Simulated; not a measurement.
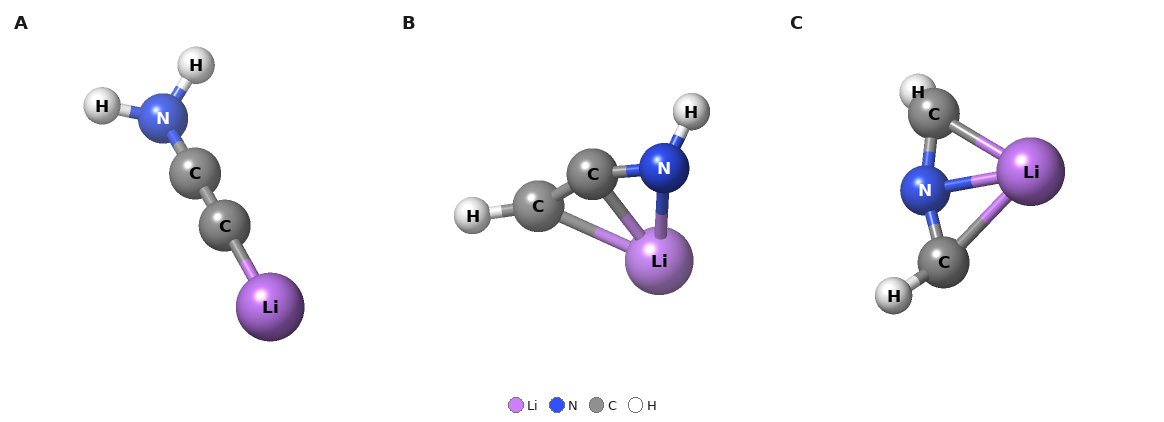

3 stationary structures of one formula. Geometries: PBE0-D4/def2-TZVP. Electronic energies: RHF-CCSD(T) (frozen core)/def2-TZVPP, without zero-point energy. No frequency run is at hand to confirm each as a minimum.

### Which is lowest in energy, and by how much?

B is lowest (C1); A lies 15.3 kcal/mol above it, C lies 34.6 kcal/mol above it (C2).

Cost: 3 timed runs behind this (CCSD(T)/def2-TZVPP; inputs of 6 atoms) took 13 to 14 s of wall time each, on 2 threads of Arm Neoverse V2. The hosts were shared, so the times are rough. The program was a development build.
